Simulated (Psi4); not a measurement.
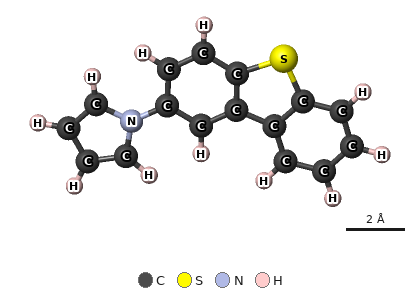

The input geometry (ball-and-stick view, seen at an oblique angle).

**Run report: C16H11NS, field calculation**

The run: field calculation of C16H11NS. Method and program: HF/def2-TZVPP, RHF, in an applied electric field (Psi4 1.11).

The run did not end well. The geometry comes from this level: GFN2-xTB.

Input (calc.inp):
```
memory 3300 MB

molecule m {
  0 1
  C     -4.893480     0.759600     0.000000
  C     -3.925230     1.759290     0.000000
  C     -2.582830     1.441090     0.000000
  C     -2.191880     0.105180     0.000000
  C     -3.183160    -0.891050     0.000000
  C     -4.531320    -0.573390     0.000000
  S     -2.515590    -2.509050     0.000000
  C     -0.892340    -1.860930     0.000000
  C      0.284430    -2.589610     0.000000
  C      1.488230    -1.918160     0.000000
  C      1.547170    -0.516100     0.000000
  N      2.781060     0.142130     0.000000
  C      2.973920     1.499240     0.000000
  C      4.310950     1.761930     0.000000
  C      4.977130     0.517490     0.000000
  C      4.017390    -0.449810     0.000000
  C      0.356560     0.203250     0.000000
  C     -0.865220    -0.457240     0.000000
  H     -5.939200     1.027690     0.000000
  H     -4.230370     2.794940     0.000000
  H     -1.835720     2.220330     0.000000
  H     -5.275290    -1.354770     0.000000
  H      0.259460    -3.668010     0.000000
  H      2.394230    -2.499990     0.000000
  H      2.162270     2.196490     0.000000
  H      4.767280     2.731980     0.000000
  H      6.037360     0.359060     0.000000
  H      4.148460    -1.511720     0.000000
  H      0.355720     1.280110     0.000000
  symmetry c1
  no_reorient
  no_com
}

set basis def2-TZVPP
set scf_type direct
set perturb_h true
set perturb_with dipole
set perturb_dipole [0.0, 0.0, 0.02]
set ints_tolerance 0.01
set maxiter 50

energy('hf')
print_variables()
```

Machine: 1 thread of AMD EPYC (Zen 5), 64 GiB of memory available, shared host.

Launched with:
```bash
psi4 -i calc.inp -o calc.out -n 1
```

Log:
```
Psi4 1.11 release

   => Loading Basis Set <=

    Name: DEF2-TZVPP
    Role: ORBITAL
    Keyword: BASIS

         ---------------------------------------------------------
                                   SCF
                              RHF Reference
                        1 Threads,   3147 MiB Core
         ---------------------------------------------------------

  ==> Geometry <==

    Molecular point group: c1
    Full point group: Cs

    Geometry (in Angstrom), charge = 0, multiplicity = 1:

       Center              X                  Y                   Z               Mass
    ------------   -----------------  -----------------  -----------------  -----------------
         C           -4.893480000000     0.759600000000     0.000000000000    12.000000000000
         C           -3.925230000000     1.759290000000     0.000000000000    12.000000000000
         C           -2.582830000000     1.441090000000     0.000000000000    12.000000000000
         C           -2.191880000000     0.105180000000     0.000000000000    12.000000000000
         C           -3.183160000000    -0.891050000000     0.000000000000    12.000000000000
         C           -4.531320000000    -0.573390000000     0.000000000000    12.000000000000
         S           -2.515590000000    -2.509050000000     0.000000000000    31.972071174400
         C           -0.892340000000    -1.860930000000     0.000000000000    12.000000000000
         C            0.284430000000    -2.589610000000     0.000000000000    12.000000000000
         C            1.488230000000    -1.918160000000     0.000000000000    12.000000000000
         C            1.547170000000    -0.516100000000     0.000000000000    12.000000000000
         N            2.781060000000     0.142130000000     0.000000000000    14.003074004430
         C            2.973920000000     1.499240000000     0.000000000000    12.000000000000
         C            4.310950000000     1.761930000000     0.000000000000    12.000000000000
         C            4.977130000000     0.517490000000     0.000000000000    12.000000000000
         C            4.017390000000    -0.449810000000     0.000000000000    12.000000000000
         C            0.356560000000     0.203250000000     0.000000000000    12.000000000000
         C           -0.865220000000    -0.457240000000     0.000000000000    12.000000000000
         H           -5.939200000000     1.027690000000     0.000000000000     1.007825032230
         H           -4.230370000000     2.794940000000     0.000000000000     1.007825032230
         H           -1.835720000000     2.220330000000     0.000000000000     1.007825032230
         H           -5.275290000000    -1.354770000000     0.000000000000     1.007825032230
         H            0.259460000000    -3.668010000000     0.000000000000     1.007825032230
         H            2.394230000000    -2.499990000000     0.000000000000     1.007825032230
         H            2.162270000000     2.196490000000     0.000000000000     1.007825032230
         H            4.767280000000     2.731980000000     0.000000000000     1.007825032230
         H            6.037360000000     0.359060000000     0.000000000000     1.007825032230
         H            4.148460000000    -1.511720000000     0.000000000000     1.007825032230
         H            0.355720000000     1.280110000000     0.000000000000     1.007825032230

  Running in c1 symmetry.

  Rotational constants: A =      0.03051  B =      0.00707  C =      0.00574 [cm^-1]
  Rotational constants: A =    914.74819  B =    212.01666  C =    172.12274 [MHz]
  Nuclear repulsion = 1272.093054442670791

  Charge       = 0
  Multiplicity = 1
  Electrons    = 130
  Nalpha       = 65
  Nbeta        = 65

  ==> Algorithm <==

  SCF Algorithm Type is DIRECT.
  DIIS enabled.
  MOM disabled.
  Fractional occupation disabled.
  Guess Type is SAD.
  Energy threshold   = 1.00e-06
  Density threshold  = 1.00e-06
  Integral threshold = 1.00e-02

  ==> Primary Basis <==

  Basis Set: DEF2-TZVPP
    Blend: DEF2-TZVPP
    Number of shells: 267
    Number of basis functions: 723
    Number of Cartesian functions: 825
    Spherical Harmonics?: true
    Max angular momentum: 3

   => Loading Basis Set <=

    Name: (DEF2-TZVPP AUX)
    Role: JKFIT
    Keyword: DF_BASIS_SCF

  Starting with a DF guess...

  ==> Integral Setup <==

  DFHelper Memory: AOs need 1.937 GiB; user supplied 2.305 GiB.
  SCF_SUBTYPE=INCORE selected. In-core MEM_DF algorithm will be used.
  Using in-core AOs.

  ==> MemDFJK: Density-Fitted J/K Matrices <==

    J tasked:                   Yes
    K tasked:                   Yes
    wK tasked:                   No
    Memory [MiB]:              2360
    Algorithm:                 Core
    Schwarz Cutoff:           1E-02
    Mask sparsity (%):      71.0280
    Fitting Condition:        1E-10

   => Auxiliary Basis Set <=

  Basis Set: (DEF2-TZVPP AUX)
    Blend: DEF2-UNIVERSAL-JKFIT
    Number of shells: 529
    Number of basis functions: 1603
    Number of Cartesian functions: 1892
    Spherical Harmonics?: true
    Max angular momentum: 4

  Perturbing V by 0.020000 mu(z).
  Minimum eigenvalue in the overlap matrix is 5.0851283961E-06.
  Reciprocal condition number of the overlap matrix is 4.8213694470E-07.
    Using symmetric orthogonalization.

  ==> Pre-Iterations <==

  SCF Guess: Superposition of Atomic Densities via on-the-fly atomic UHF (no occupation information).

   -------------------------
    Irrep   Nso     Nmo
   -------------------------
     A        723     723
   -------------------------
    Total     723     723
   -------------------------

  ==> Iterations <==

                           Total Energy        Delta E     RMS |[F,P]|

   @DF-RHF iter SAD: -1065.40277211831790   -1.06540e+03   0.00000e+00
   @DF-RHF iter   1: 375804.26178447750863    3.76870e+05   1.70837e+01 ADIIS
   @DF-RHF iter   2: 490363.26276532886550    1.14559e+05   9.25360e+00 ADIIS
   @DF-RHF iter   3: 490363.26276532886550    0.00000e+00   9.25360e+00 ADIIS
   @DF-RHF iter   4: 490363.26276532886550    0.00000e+00   9.25360e+00 ADIIS
   @DF-RHF iter   5: 490363.26276532886550    0.00000e+00   9.25360e+00 ADIIS
   @DF-RHF iter   6: 490363.26276532886550    0.00000e+00   9.25360e+00 ADIIS
   @DF-RHF iter   7: 490363.26276532886550    0.00000e+00   9.25360e+00 ADIIS
   @DF-RHF iter   8: 490363.26276532886550    0.00000e+00   9.25360e+00 ADIIS
   @DF-RHF iter   9: 490363.26276532886550    0.00000e+00   9.25360e+00 ADIIS
   @DF-RHF iter  10: 490363.26276532886550    0.00000e+00   9.25360e+00 ADIIS
   @DF-RHF iter  11: 490363.26276532886550    0.00000e+00   9.25360e+00 ADIIS
   @DF-RHF iter  12: 390455.60417842748575   -9.99077e+04   8.37026e+00 ADIIS
   @DF-RHF iter  13: 490359.64385727164336    9.99040e+04   9.31429e+00 ADIIS
   @DF-RHF iter  14: 490359.64379843964707   -5.88320e-05   9.31429e+00 ADIIS
   @DF-RHF iter  15: -96076.32348168600583   -5.86436e+05   1.19381e+00 ADIIS

Exception: ADIIS minimization failed. File a bug, and include your entire input and output files.

Printing out the relevant lines from the Psithon --> Python processed input file:
    core.set_global_option("PERTURB_H", "true")
    core.set_global_option("PERTURB_WITH", "dipole")
    core.set_global_option("PERTURB_DIPOLE", [0.0, 0.0, 0.02])
    core.set_global_option("INTS_TOLERANCE", 0.01)
    core.set_global_option("MAXITER", 50)
--> energy('hf')
    print_variables()

!----------------------------------------------------------------------------------!
!                                                                                  !
!  ADIIS minimization failed. File a bug, and include your entire input and output !
!     files.                                                                       !
!                                                                                  !
!----------------------------------------------------------------------------------!

    Psi4 run time: 0:01:25.33
```

What the run reported:

| quantity | value |
| --- | --- |
| outcome | not converged |
| wall time | 87 s |
| peak memory | 2.7 GiB |

What went wrong:

Some settings of this run were drawn to be unusual or wrong (ints_tolerance set to 0.01; scf_type set to direct (from df); maxiter set to 50). The run did not converge: “ADIIS minimization failed. File a bug, and include your entire input and output files.” Its last values aren't those of a finished run.
